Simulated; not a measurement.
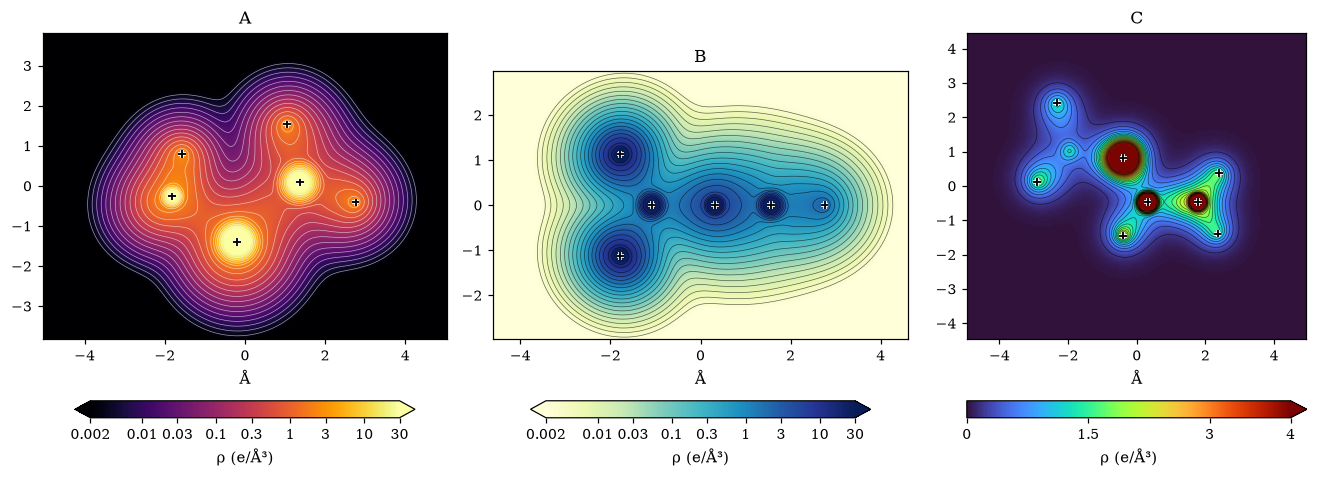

The total electron density of 3 systems, each on a plane through atoms (crosses mark nuclei in the plane).

All numbers below come from isolated molecule in a Gaussian basis; Kohn-Sham density functional theory, functional PBE0.

System 1: CH$_{5}$SeSi (SMILES C[Se+]=[SiH2]) (charge +1), the plane of atoms Se2, Si3 and H8. Geometry: r2SCAN-D4/def2-SVP.

```yaml
atoms:
  - { symbol: C, position_ang: [-1.7819, -0.3998, -0.0275] }
  - { symbol: Se, position_ang: [-0.5316, 1.0400, -0.5390] }
  - { symbol: Si, position_ang: [-0.7569, 2.4186, 1.1069] }
  - { symbol: H, position_ang: [-2.2797, -0.1846, 0.9253] }
  - { symbol: H, position_ang: [-2.5089, -0.4714, -0.8470] }
  - { symbol: H, position_ang: [-1.1767, -1.3134, 0.0393] }
  - { symbol: H, position_ang: [-1.6845, 2.1285, 2.2242] }
  - { symbol: H, position_ang: [0.0542, 3.6530, 1.0604] }
```

System 2: CH$_{6}$BNaOSi, the plane of atoms O4, B2 and H8. Geometry: B3LYP/6-31G*.

```xyz
11

C    -1.3867    1.3045    2.0154
B    -1.5918    0.0403    1.2994
Na   -2.2351    2.0114   -0.1144
O    -1.2078   -0.0341   -0.1175
Si   -1.0057   -1.4539   -0.9583
H    -1.7268    1.4546    3.0381
H    -0.6058    2.0201    1.7198
H    -2.1585   -0.9393    1.7202
H    -2.2181   -2.3171   -0.8935
H    -0.7703   -1.0811   -2.3817
H     0.1630   -2.2368   -0.4739
```

System 3: B$_{2}$F$_{2}$HN (SMILES B=NB(F)F), the molecular plane. Geometry: PBE0-D3(BJ)/def2-SVP.

```json
{"atom": "B", "x (Å)": "0.1031", "y (Å)": "-0.8356", "z (Å)": "1.2103"}
{"atom": "B", "x (Å)": "-1.6646", "y (Å)": "0.8649", "z (Å)": "0.1841"}
{"atom": "F", "x (Å)": "1.3655", "y (Å)": "-0.4909", "z (Å)": "1.3986"}
{"atom": "F", "x (Å)": "-0.2398", "y (Å)": "-2.0649", "z (Å)": "1.5557"}
{"atom": "N", "x (Å)": "-0.8320", "y (Å)": "0.0639", "z (Å)": "0.6675"}
{"atom": "H", "x (Å)": "-2.4505", "y (Å)": "1.6209", "z (Å)": "-0.2722"}
```

Which map belongs to which system?

Panel A is system 1, CH$_{5}$SeSi: the plane holds C, Se, Si and H. C–Se (1.97 Å): the density is about 0.97 e/Å³ at the midpoint. Panel B is system 3, B$_{2}$F$_{2}$HN: the plane holds B, F, N and H. B–N (1.25 Å): ρ at the midpoint is about 2.5 e/Å³. Panel C is system 2, CH$_{6}$BNaOSi: the plane holds C, B, O and H. C–B (1.47 Å): ρ at the midpoint is about 1.7 e/Å³.

Cost: 3 timed runs behind this (inputs of 6 to 11 atoms) needed 4.2 to 11 s of wall time each, on 2 threads of Arm Neoverse V1. Launch command: `dft run input.yaml --threads 2 --pin off --max-ram 4350MiB --events-out events.jsonl --progress --plain --runs-dir runs`. The hosts were shared, so the times are rough. The program was a development build.
